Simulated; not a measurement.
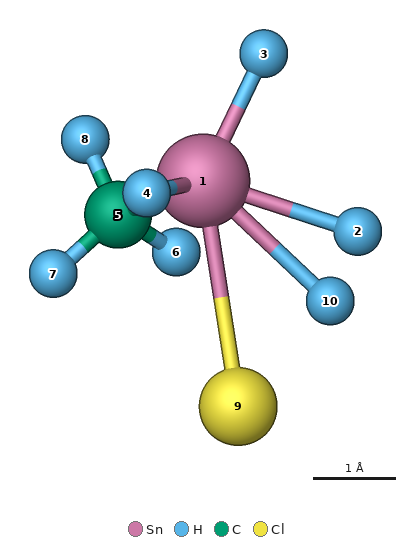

**Figure 1.** The input geometry (ball-and-stick view, seen at a tilt; atoms are numbered from 1 in the order of the input). Sticks mark near contacts. Bond lengths as drawn: Cl–Sn 2.81 Å, C–H 1.10 Å, C–Sn 2.13 Å and H–Sn 1.70 to 2.15 Å.

# Molecular dynamics of CH₇ClSn (part 1 of 3)

- system: CH₇ClSn
- method: RKS r2SCANh/def2-SVP

It belongs to a series of runs on one base structure; here: dynamics from the highest image of the converged band. Figures and captions count atoms from 1; the log counts them from 0 in places.

## The program's output
```
Engine: dft, aarch64-unknown-linux-gnu
Functional definition: r2SCANh
  parameter a = 0.1
  parameter k0 = 0.174
  parameter k1 = 0.065
  parameter a1 = 4.9479
  exchange = (1 - a)*r2scan_x(k0 = k0, k1 = k1, a1 = a1) + a*exact_x
  correlation = r2scan_c
1084 factors; integrals over basis functions are off by at most 4.2e-4 eV
mean field evaluation 1: about -19493.7844 eV, gradient 4.5e1 eV
mean field evaluation 2: about -19488.7397 eV, gradient 5.8e1 eV
mean field evaluation 4: about -19498.9045 eV, gradient 1.2e0 eV
mean field evaluation 8: about -19498.9157 eV, gradient 3.8e-2 eV
mean field -19498.91575119 eV, -716.5719370166 hartree, gradient 4.6e-5 eV, S^2 0.000000; 0 other end points of the search recorded, 0 dependent functions left out
the calculation of the forces begins
reference -19498.91576086 eV, -716.5719373720 hartree; 26, 26 occupied and 67, 67 virtual orbitals, 1084 factors
md step     0: t =     0.00 fs  T =   300.0 K  F+E_penalty+E_count = -19498.91575119 eV  E_kin = 0.310224 eV  conserved = -19498.60552720 eV  (24 SCF iters)
these checks for a lower state are left out or cut short: starts, cluster_reference, orbital_swaps, neighbouring_geometries, increment
1084 factors; integrals over basis functions are off by at most 4.3e-4 eV
mean field evaluation 16: about -19498.9002 eV, gradient 1.3e0 eV
mean field -19498.90905501 eV, -716.5716909364 hartree, gradient 8.1e-6 eV, S^2 0.000000; 0 other end points of the search recorded, 0 dependent functions left out
the calculation of the forces begins
reference -19498.90906469 eV, -716.5716912919 hartree; 26, 26 occupied and 67, 67 virtual orbitals, 1084 factors
md step     1: t =     0.50 fs  T =   293.7 K  F+E_penalty+E_count = -19498.90905501 eV  E_kin = 0.303667 eV  conserved = -19498.60538773 eV  (28 SCF iters)
[... from here on the SCF iterations and repeated set-up lines of each step are left out, up to the last step ...]
md step     2: t =     1.00 fs  T =   276.6 K  F+E_penalty+E_count = -19498.89115037 eV  E_kin = 0.286043 eV  conserved = -19498.60510694 eV  (28 SCF iters)
md step     3: t =     1.50 fs  T =   252.9 K  F+E_penalty+E_count = -19498.86632828 eV  E_kin = 0.261552 eV  conserved = -19498.60477660 eV  (28 SCF iters)
md step     4: t =     2.00 fs  T =   227.5 K  F+E_penalty+E_count = -19498.83974269 eV  E_kin = 0.235265 eV  conserved = -19498.60447781 eV  (28 SCF iters)
md step     5: t =     2.50 fs  T =   204.9 K  F+E_penalty+E_count = -19498.81611225 eV  E_kin = 0.211845 eV  conserved = -19498.60426758 eV  (28 SCF iters)
md step     6: t =     3.00 fs  T =   188.2 K  F+E_penalty+E_count = -19498.79878341 eV  E_kin = 0.194607 eV  conserved = -19498.60417661 eV  (28 SCF iters)
md step     7: t =     3.50 fs  T =   178.9 K  F+E_penalty+E_count = -19498.78921539 eV  E_kin = 0.185004 eV  conserved = -19498.60421123 eV  (28 SCF iters)
md step     8: t =     4.00 fs  T =   176.5 K  F+E_penalty+E_count = -19498.78687094 eV  E_kin = 0.182516 eV  conserved = -19498.60435525 eV  (28 SCF iters)
md step     9: t =     4.50 fs  T =   178.8 K  F+E_penalty+E_count = -19498.78948472 eV  E_kin = 0.184914 eV  conserved = -19498.60457109 eV  (28 SCF iters)
md step    10: t =     5.00 fs  T =   182.7 K  F+E_penalty+E_count = -19498.79368989 eV  E_kin = 0.188890 eV  conserved = -19498.60480021 eV  (28 SCF iters)
md step    11: t =     5.50 fs  T =   184.7 K  F+E_penalty+E_count = -19498.79597212 eV  E_kin = 0.191003 eV  conserved = -19498.60496883 eV  (28 SCF iters)
md step    12: t =     6.00 fs  T =   182.6 K  F+E_penalty+E_count = -19498.79382978 eV  E_kin = 0.188821 eV  conserved = -19498.60500835 eV  (28 SCF iters)
md step    13: t =     6.50 fs  T =   175.9 K  F+E_penalty+E_count = -19498.78682382 eV  E_kin = 0.181937 eV  conserved = -19498.60488662 eV  (27 SCF iters)
md step    14: t =     7.00 fs  T =   166.7 K  F+E_penalty+E_count = -19498.77701591 eV  E_kin = 0.172373 eV  conserved = -19498.60464311 eV  (27 SCF iters)
md step    15: t =     7.50 fs  T =   158.5 K  F+E_penalty+E_count = -19498.76829898 eV  E_kin = 0.163905 eV  conserved = -19498.60439406 eV  (27 SCF iters)
md step    16: t =     8.00 fs  T =   155.0 K  F+E_penalty+E_count = -19498.76460131 eV  E_kin = 0.160321 eV  conserved = -19498.60428019 eV  (27 SCF iters)
md step    17: t =     8.50 fs  T =   158.0 K  F+E_penalty+E_count = -19498.76777458 eV  E_kin = 0.163399 eV  conserved = -19498.60437561 eV  (25 SCF iters)
md step    18: t =     9.00 fs  T =   166.2 K  F+E_penalty+E_count = -19498.77648959 eV  E_kin = 0.171858 eV  conserved = -19498.60463144 eV  (27 SCF iters)
md step    19: t =     9.50 fs  T =   176.0 K  F+E_penalty+E_count = -19498.78695184 eV  E_kin = 0.182044 eV  conserved = -19498.60490780 eV  (27 SCF iters)
md step    20: t =    10.00 fs  T =   183.6 K  F+E_penalty+E_count = -19498.79496598 eV  E_kin = 0.189894 eV  conserved = -19498.60507151 eV  (27 SCF iters)
md step    21: t =    10.50 fs  T =   186.5 K  F+E_penalty+E_count = -19498.79794357 eV  E_kin = 0.192869 eV  conserved = -19498.60507438 eV  (28 SCF iters)
md step    22: t =    11.00 fs  T =   184.5 K  F+E_penalty+E_count = -19498.79569802 eV  E_kin = 0.190742 eV  conserved = -19498.60495594 eV  (28 SCF iters)
md step    23: t =    11.50 fs  T =   179.0 K  F+E_penalty+E_count = -19498.78993104 eV  E_kin = 0.185140 eV  conserved = -19498.60479150 eV  (28 SCF iters)
md step    24: t =    12.00 fs  T =   172.6 K  F+E_penalty+E_count = -19498.78314375 eV  E_kin = 0.178506 eV  conserved = -19498.60463790 eV  (28 SCF iters)
md step    25: t =    12.50 fs  T =   167.5 K  F+E_penalty+E_count = -19498.77775224 eV  E_kin = 0.173234 eV  conserved = -19498.60451859 eV  (28 SCF iters)
md step    26: t =    13.00 fs  T =   165.6 K  F+E_penalty+E_count = -19498.77566590 eV  E_kin = 0.171226 eV  conserved = -19498.60443963 eV  (28 SCF iters)
md step    27: t =    13.50 fs  T =   168.0 K  F+E_penalty+E_count = -19498.77813763 eV  E_kin = 0.173730 eV  conserved = -19498.60440768 eV  (29 SCF iters)
md step    28: t =    14.00 fs  T =   175.2 K  F+E_penalty+E_count = -19498.78563963 eV  E_kin = 0.181206 eV  conserved = -19498.60443314 eV  (29 SCF iters)
md step    29: t =    14.50 fs  T =   186.8 K  F+E_penalty+E_count = -19498.79771405 eV  E_kin = 0.193193 eV  conserved = -19498.60452152 eV  (29 SCF iters)
md step    30: t =    15.00 fs  T =   201.4 K  F+E_penalty+E_count = -19498.81292121 eV  E_kin = 0.208260 eV  conserved = -19498.60466095 eV  (28 SCF iters)
md step    31: t =    15.50 fs  T =   216.9 K  F+E_penalty+E_count = -19498.82905778 eV  E_kin = 0.224241 eV  conserved = -19498.60481650 eV  (28 SCF iters)
md step    32: t =    16.00 fs  T =   230.9 K  F+E_penalty+E_count = -19498.84373690 eV  E_kin = 0.238806 eV  conserved = -19498.60493122 eV  (28 SCF iters)
md step    33: t =    16.50 fs  T =   242.1 K  F+E_penalty+E_count = -19498.85527398 eV  E_kin = 0.250328 eV  conserved = -19498.60494577 eV  (28 SCF iters)
md step    34: t =    17.00 fs  T =   250.2 K  F+E_penalty+E_count = -19498.86357435 eV  E_kin = 0.258742 eV  conserved = -19498.60483270 eV  (27 SCF iters)
md step    35: t =    17.50 fs  T =   257.1 K  F+E_penalty+E_count = -19498.87049969 eV  E_kin = 0.265866 eV  conserved = -19498.60463376 eV  (26 SCF iters)
md step    36: t =    18.00 fs  T =   265.7 K  F+E_penalty+E_count = -19498.87918960 eV  E_kin = 0.274724 eV  conserved = -19498.60446515 eV  (27 SCF iters)
md step    37: t =    18.50 fs  T =   278.4 K  F+E_penalty+E_count = -19498.89231075 eV  E_kin = 0.287850 eV  conserved = -19498.60446071 eV  (27 SCF iters)
md step    38: t =    19.00 fs  T =   295.4 K  F+E_penalty+E_count = -19498.91012532 eV  E_kin = 0.305462 eV  conserved = -19498.60466379 eV  (27 SCF iters)
md step    39: t =    19.50 fs  T =   314.3 K  F+E_penalty+E_count = -19498.92994202 eV  E_kin = 0.324989 eV  conserved = -19498.60495310 eV  (27 SCF iters)
md step    40: t =    20.00 fs  T =   331.5 K  F+E_penalty+E_count = -19498.94794470 eV  E_kin = 0.342845 eV  conserved = -19498.60509948 eV  (27 SCF iters)
md step    41: t =    20.50 fs  T =   345.7 K  F+E_penalty+E_count = -19498.96246634 eV  E_kin = 0.357506 eV  conserved = -19498.60496012 eV  (28 SCF iters)
md step    42: t =    21.00 fs  T =   359.0 K  F+E_penalty+E_count = -19498.97588814 eV  E_kin = 0.371237 eV  conserved = -19498.60465153 eV  (28 SCF iters)
md step    43: t =    21.50 fs  T =   375.5 K  F+E_penalty+E_count = -19498.99281949 eV  E_kin = 0.388345 eV  conserved = -19498.60447437 eV  (28 SCF iters)
md step    44: t =    22.00 fs  T =   397.7 K  F+E_penalty+E_count = -19499.01580401 eV  E_kin = 0.411209 eV  conserved = -19498.60459530 eV  (28 SCF iters)
md step    45: t =    22.50 fs  T =   423.7 K  F+E_penalty+E_count = -19499.04297485 eV  E_kin = 0.438102 eV  conserved = -19498.60487318 eV  (28 SCF iters)
md step    46: t =    23.00 fs  T =   449.7 K  F+E_penalty+E_count = -19499.07007626 eV  E_kin = 0.465035 eV  conserved = -19498.60504103 eV  (28 SCF iters)
md step    47: t =    23.50 fs  T =   473.3 K  F+E_penalty+E_count = -19499.09436628 eV  E_kin = 0.489393 eV  conserved = -19498.60497350 eV  (28 SCF iters)
md step    48: t =    24.00 fs  T =   495.0 K  F+E_penalty+E_count = -19499.11661741 eV  E_kin = 0.511882 eV  conserved = -19498.60473572 eV  (28 SCF iters)
md step    49: t =    24.50 fs  T =   518.1 K  F+E_penalty+E_count = -19499.14028342 eV  E_kin = 0.535807 eV  conserved = -19498.60447634 eV  (28 SCF iters)
md step    50: t =    25.00 fs  T =   546.3 K  F+E_penalty+E_count = -19499.16926709 eV  E_kin = 0.564939 eV  conserved = -19498.60432849 eV  (28 SCF iters)
md step    51: t =    25.50 fs  T =   581.6 K  F+E_penalty+E_count = -19499.20581516 eV  E_kin = 0.601443 eV  conserved = -19498.60437220 eV  (28 SCF iters)
md step    52: t =    26.00 fs  T =   623.3 K  F+E_penalty+E_count = -19499.24922049 eV  E_kin = 0.644591 eV  conserved = -19498.60462971 eV  (28 SCF iters)
md step    53: t =    26.50 fs  T =   667.7 K  F+E_penalty+E_count = -19499.29548405 eV  E_kin = 0.690425 eV  conserved = -19498.60505939 eV  (28 SCF iters)
md step    54: t =    27.00 fs  T =   708.4 K  F+E_penalty+E_count = -19499.33805275 eV  E_kin = 0.732514 eV  conserved = -19498.60553902 eV  (25 SCF iters)
md step    55: t =    27.50 fs  T =   738.8 K  F+E_penalty+E_count = -19499.36986602 eV  E_kin = 0.764013 eV  conserved = -19498.60585298 eV  (28 SCF iters)
md step    56: t =    28.00 fs  T =   755.3 K  F+E_penalty+E_count = -19499.38680083 eV  E_kin = 0.781068 eV  conserved = -19498.60573305 eV  (28 SCF iters)
md step    57: t =    28.50 fs  T =   760.6 K  F+E_penalty+E_count = -19499.39161409 eV  E_kin = 0.786555 eV  conserved = -19498.60505947 eV  (28 SCF iters)
md step    58: t =    29.00 fs  T =   765.0 K  F+E_penalty+E_count = -19499.39526085 eV  E_kin = 0.791112 eV  conserved = -19498.60414878 eV  (28 SCF iters)
md step    59: t =    29.50 fs  T =   781.4 K  F+E_penalty+E_count = -19499.41173352 eV  E_kin = 0.808036 eV  conserved = -19498.60369712 eV  (28 SCF iters)
md step    60: t =    30.00 fs  T =   815.8 K  F+E_penalty+E_count = -19499.44774380 eV  E_kin = 0.843600 eV  conserved = -19498.60414369 eV  (28 SCF iters)
md step    61: t =    30.50 fs  T =   862.0 K  F+E_penalty+E_count = -19499.49652447 eV  E_kin = 0.891407 eV  conserved = -19498.60511764 eV  (28 SCF iters)
md step    62: t =    31.00 fs  T =   906.5 K  F+E_penalty+E_count = -19499.54318782 eV  E_kin = 0.937343 eV  conserved = -19498.60584483 eV  (28 SCF iters)
md step    63: t =    31.50 fs  T =   938.2 K  F+E_penalty+E_count = -19499.57610461 eV  E_kin = 0.970194 eV  conserved = -19498.60591013 eV  (28 SCF iters)
md step    64: t =    32.00 fs  T =   955.5 K  F+E_penalty+E_count = -19499.59349592 eV  E_kin = 0.988059 eV  conserved = -19498.60543679 eV  (28 SCF iters)
md step    65: t =    32.50 fs  T =   964.4 K  F+E_penalty+E_count = -19499.60206750 eV  E_kin = 0.997282 eV  conserved = -19498.60478573 eV  (28 SCF iters)
md step    66: t =    33.00 fs  T =   974.2 K  F+E_penalty+E_count = -19499.61166745 eV  E_kin = 1.007393 eV  conserved = -19498.60427426 eV  (28 SCF iters)
md step    67: t =    33.50 fs  T =   992.4 K  F+E_penalty+E_count = -19499.63027706 eV  E_kin = 1.026205 eV  conserved = -19498.60407241 eV  (28 SCF iters)
md step    68: t =    34.00 fs  T =  1022.0 K  F+E_penalty+E_count = -19499.66104481 eV  E_kin = 1.056793 eV  conserved = -19498.60425219 eV  (28 SCF iters)
md step    69: t =    34.50 fs  T =  1060.4 K  F+E_penalty+E_count = -19499.70123719 eV  E_kin = 1.096496 eV  conserved = -19498.60474081 eV  (28 SCF iters)
md step    70: t =    35.00 fs  T =  1100.5 K  F+E_penalty+E_count = -19499.74338736 eV  E_kin = 1.138049 eV  conserved = -19498.60533823 eV  (28 SCF iters)
md step    71: t =    35.50 fs  T =  1134.2 K  F+E_penalty+E_count = -19499.77858626 eV  E_kin = 1.172859 eV  conserved = -19498.60572759 eV  (28 SCF iters)
md step    72: t =    36.00 fs  T =  1156.5 K  F+E_penalty+E_count = -19499.80153576 eV  E_kin = 1.195959 eV  conserved = -19498.60557722 eV  (25 SCF iters)
md step    73: t =    36.50 fs  T =  1170.4 K  F+E_penalty+E_count = -19499.81519144 eV  E_kin = 1.210265 eV  conserved = -19498.60492620 eV  (28 SCF iters)
md step    74: t =    37.00 fs  T =  1185.0 K  F+E_penalty+E_count = -19499.82974281 eV  E_kin = 1.225402 eV  conserved = -19498.60434046 eV  (28 SCF iters)
md step    75: t =    37.50 fs  T =  1208.4 K  F+E_penalty+E_count = -19499.85399927 eV  E_kin = 1.249555 eV  conserved = -19498.60444412 eV  (28 SCF iters)
md step    76: t =    38.00 fs  T =  1239.2 K  F+E_penalty+E_count = -19499.88655400 eV  E_kin = 1.281434 eV  conserved = -19498.60511957 eV  (28 SCF iters)
md step    77: t =    38.50 fs  T =  1268.6 K  F+E_penalty+E_count = -19499.91745598 eV  E_kin = 1.311808 eV  conserved = -19498.60564796 eV  (28 SCF iters)
md step    78: t =    39.00 fs  T =  1288.9 K  F+E_penalty+E_count = -19499.93845850 eV  E_kin = 1.332870 eV  conserved = -19498.60558871 eV  (28 SCF iters)
md step    79: t =    39.50 fs  T =  1300.5 K  F+E_penalty+E_count = -19499.94985742 eV  E_kin = 1.344774 eV  conserved = -19498.60508349 eV  (28 SCF iters)
md step    80: t =    40.00 fs  T =  1309.7 K  F+E_penalty+E_count = -19499.95884543 eV  E_kin = 1.354300 eV  conserved = -19498.60454575 eV  (28 SCF iters)
md step    81: t =    40.50 fs  T =  1324.2 K  F+E_penalty+E_count = -19499.97354457 eV  E_kin = 1.369277 eV  conserved = -19498.60426724 eV  (28 SCF iters)
md step    82: t =    41.00 fs  T =  1348.0 K  F+E_penalty+E_count = -19499.99831552 eV  E_kin = 1.393980 eV  conserved = -19498.60433592 eV  (28 SCF iters)
md step    83: t =    41.50 fs  T =  1380.4 K  F+E_penalty+E_count = -19500.03212649 eV  E_kin = 1.427427 eV  conserved = -19498.60469987 eV  (28 SCF iters)
md step    84: t =    42.00 fs  T =  1415.8 K  F+E_penalty+E_count = -19500.06925751 eV  E_kin = 1.464025 eV  conserved = -19498.60523215 eV  (28 SCF iters)
md step    85: t =    42.50 fs  T =  1446.3 K  F+E_penalty+E_count = -19500.10135134 eV  E_kin = 1.495597 eV  conserved = -19498.60575435 eV  (28 SCF iters)
md step    86: t =    43.00 fs  T =  1464.6 K  F+E_penalty+E_count = -19500.12051363 eV  E_kin = 1.514521 eV  conserved = -19498.60599246 eV  (28 SCF iters)
md step    87: t =    43.50 fs  T =  1467.9 K  F+E_penalty+E_count = -19500.12364692 eV  E_kin = 1.517971 eV  conserved = -19498.60567618 eV  (28 SCF iters)
md step    88: t =    44.00 fs  T =  1461.6 K  F+E_penalty+E_count = -19500.11628936 eV  E_kin = 1.511443 eV  conserved = -19498.60484639 eV  (28 SCF iters)
md step    89: t =    44.50 fs  T =  1457.6 K  F+E_penalty+E_count = -19500.11140574 eV  E_kin = 1.507320 eV  conserved = -19498.60408563 eV  (28 SCF iters)
md step    90: t =    45.00 fs  T =  1466.4 K  F+E_penalty+E_count = -19500.12042511 eV  E_kin = 1.516329 eV  conserved = -19498.60409634 eV  (26 SCF iters)
md step    91: t =    45.50 fs  T =  1487.7 K  F+E_penalty+E_count = -19500.14321036 eV  E_kin = 1.538360 eV  conserved = -19498.60485079 eV  (28 SCF iters)
md step    92: t =    46.00 fs  T =  1511.3 K  F+E_penalty+E_count = -19500.16842151 eV  E_kin = 1.562794 eV  conserved = -19498.60562728 eV  (28 SCF iters)
md step    93: t =    46.50 fs  T =  1526.0 K  F+E_penalty+E_count = -19500.18390719 eV  E_kin = 1.578050 eV  conserved = -19498.60585671 eV  (28 SCF iters)
md step    94: t =    47.00 fs  T =  1527.8 K  F+E_penalty+E_count = -19500.18543237 eV  E_kin = 1.579889 eV  conserved = -19498.60554381 eV  (28 SCF iters)
md step    95: t =    47.50 fs  T =  1520.4 K  F+E_penalty+E_count = -19500.17721005 eV  E_kin = 1.572206 eV  conserved = -19498.60500439 eV  (28 SCF iters)
md step    96: t =    48.00 fs  T =  1511.4 K  F+E_penalty+E_count = -19500.16738794 eV  E_kin = 1.562859 eV  conserved = -19498.60452929 eV  (28 SCF iters)
md step    97: t =    48.50 fs  T =  1507.7 K  F+E_penalty+E_count = -19500.16341888 eV  E_kin = 1.559134 eV  conserved = -19498.60428509 eV  (28 SCF iters)
md step    98: t =    49.00 fs  T =  1513.3 K  F+E_penalty+E_count = -19500.16922103 eV  E_kin = 1.564883 eV  conserved = -19498.60433846 eV  (28 SCF iters)
md step    99: t =    49.50 fs  T =  1527.2 K  F+E_penalty+E_count = -19500.18396548 eV  E_kin = 1.579275 eV  conserved = -19498.60469059 eV  (28 SCF iters)
md step   100: t =    50.00 fs  T =  1544.3 K  F+E_penalty+E_count = -19500.20218728 eV  E_kin = 1.596958 eV  conserved = -19498.60522967 eV  (28 SCF iters)
md step   101: t =    50.50 fs  T =  1557.0 K  F+E_penalty+E_count = -19500.21578564 eV  E_kin = 1.610108 eV  conserved = -19498.60567781 eV  (28 SCF iters)
md step   102: t =    51.00 fs  T =  1559.6 K  F+E_penalty+E_count = -19500.21846970 eV  E_kin = 1.612799 eV  conserved = -19498.60567055 eV  (28 SCF iters)
md step   103: t =    51.50 fs  T =  1553.0 K  F+E_penalty+E_count = -19500.21105237 eV  E_kin = 1.605951 eV  conserved = -19498.60510121 eV  (28 SCF iters)
md step   104: t =    52.00 fs  T =  1545.4 K  F+E_penalty+E_count = -19500.20249040 eV  E_kin = 1.598054 eV  conserved = -19498.60443662 eV  (28 SCF iters)
md step   105: t =    52.50 fs  T =  1545.6 K  F+E_penalty+E_count = -19500.20267182 eV  E_kin = 1.598296 eV  conserved = -19498.60437551 eV  (28 SCF iters)
md step   106: t =    53.00 fs  T =  1554.5 K  F+E_penalty+E_count = -19500.21243384 eV  E_kin = 1.607442 eV  conserved = -19498.60499213 eV  (28 SCF iters)
md step   107: t =    53.50 fs  T =  1563.6 K  F+E_penalty+E_count = -19500.22252954 eV  E_kin = 1.616883 eV  conserved = -19498.60564677 eV  (28 SCF iters)
md step   108: t =    54.00 fs  T =  1563.7 K  F+E_penalty+E_count = -19500.22274302 eV  E_kin = 1.616948 eV  conserved = -19498.60579494 eV  (28 SCF iters)
md step   109: t =    54.50 fs  T =  1551.9 K  F+E_penalty+E_count = -19500.21018308 eV  E_kin = 1.604752 eV  conserved = -19498.60543155 eV  (25 SCF iters)
md step   110: t =    55.00 fs  T =  1532.8 K  F+E_penalty+E_count = -19500.18989594 eV  E_kin = 1.585030 eV  conserved = -19498.60486623 eV  (28 SCF iters)
md step   111: t =    55.50 fs  T =  1514.4 K  F+E_penalty+E_count = -19500.17042453 eV  E_kin = 1.566028 eV  conserved = -19498.60439701 eV  (28 SCF iters)
md step   112: t =    56.00 fs  T =  1503.6 K  F+E_penalty+E_count = -19500.15908346 eV  E_kin = 1.554884 eV  conserved = -19498.60419902 eV  (28 SCF iters)
```

The r2SCANh/def2-SVP dynamics run behind this (10 atoms in its input) took 14 min on 2 threads of Arm Neoverse V1, with a peak memory of 0.22 GiB. Launch command: `dft run input.yaml --threads 2 --pin off --max-ram 3072MiB --backend cpu --events-out ev --progress --plain --runs-dir out`. The host was shared with other jobs. The program was a development build.
